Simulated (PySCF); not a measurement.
## Electronic structure of C5H11AlSi in real space

The calculation's input:

```
{"job": {"kind": "nmr", "xc": "PBE0", "basis": "pcSseg-1"}, "charge": 0, "multiplicity": 1}
C     -2.256986    -0.056799    -1.239198
C     -2.829038     1.091013    -0.387009
Al    -1.462828     1.691250     0.960725
C      0.292605     0.892683     1.094737
C      1.381306     0.348406     1.134020
C      2.658103    -0.319360     1.150137
Si     2.729973    -1.686436    -0.189464
H     -1.978268    -0.901762    -0.609236
H     -1.357659     0.265074    -1.764624
H     -2.977392    -0.406777    -1.979611
H     -3.762640     0.746895     0.084112
H     -3.145543     1.903350    -1.059191
H     -1.843144     2.840805     1.929649
H      3.451201     0.413245     0.978300
H      2.824105    -0.756409     2.138420
H      1.681873    -2.671585     0.079052
H      4.053371    -2.311181    -0.107900
H      2.532202    -1.076094    -1.504554
```

Command:

```sh
OMP_NUM_THREADS=1 python probes_run.py task.json out
```

Geometry: GFN2-xTB.

Theory: PBE0/pcSseg-1, SCF density, gas phase, non-relativistic (PySCF 2.14.0).

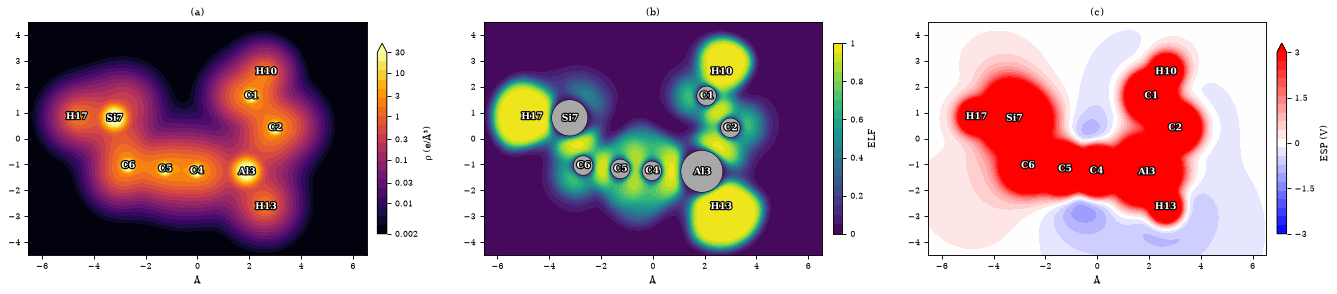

Figure 1. (a) total electron density; (b) ELF; (c) electrostatic potential on the plane of atoms C2, Al3 and C4. Grey discs cover the atomic cores in the ELF map.

> What do the fields say about this system?

The plane passes through C, Al, Si and H nuclei.
C–C (1.22 Å): ρ at the midpoint is about 2.7 e/Å³; the ELF peaks at about 0.85 between the atoms (a multiple bond).
C–Si (1.92 Å): the density is about 0.89 e/Å³ at the midpoint; the ELF peaks at about 0.95 between the atoms (a shared electron pair).
C–Al (1.93 Å): the density is about 0.69 e/Å³ at the midpoint; the ELF peaks at about 0.95 between the atoms; a shared but strongly polarised pair.
C–H (1.09 Å): the density is about 2 e/Å³ at the midpoint; the ELF climbs to about 1 towards the hydrogen, as it does in any bond to H: an ordinary covalent bond to hydrogen.
C–Al (2.01 Å): ρ is about 0.67 e/Å³ halfway; the ELF peaks at about 0.95 between the atoms; a shared but strongly polarised pair.
In this plane, outside the dense part of the molecule, the potential is most negative (−1.2 V) near C4.

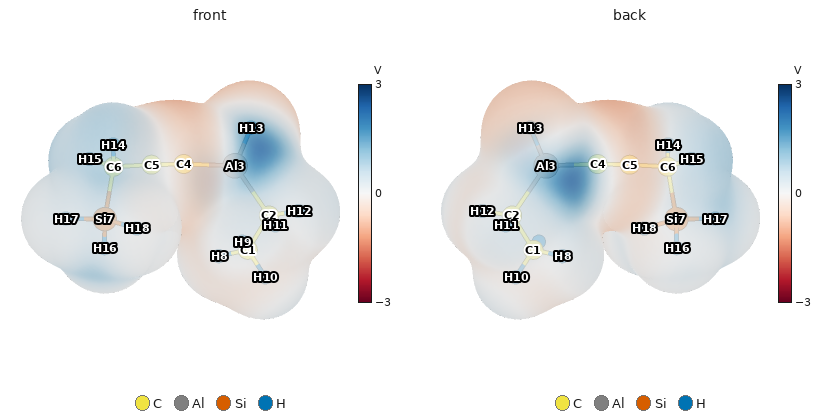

Figure 2. The molecular electrostatic potential painted on the density surface at 0.001 e/bohr³, seen from the front and from behind; the colour scale runs from red (negative) to blue (positive).

> Which sites attract a positive test charge, and which a negative one?

A positive charge is drawn to the negative regions and a negative charge to the positive ones. The most negative region (about −0.9 V) lies over C4 and C5, the most positive (about +2.1 V) over Al3.

The PBE0/pcSseg-1 NMR shielding run behind this (18 atoms in its input) took 42 s on one thread of Arm Neoverse V1, with a peak memory of 0.89 GiB. The host was shared, so the time is rough.
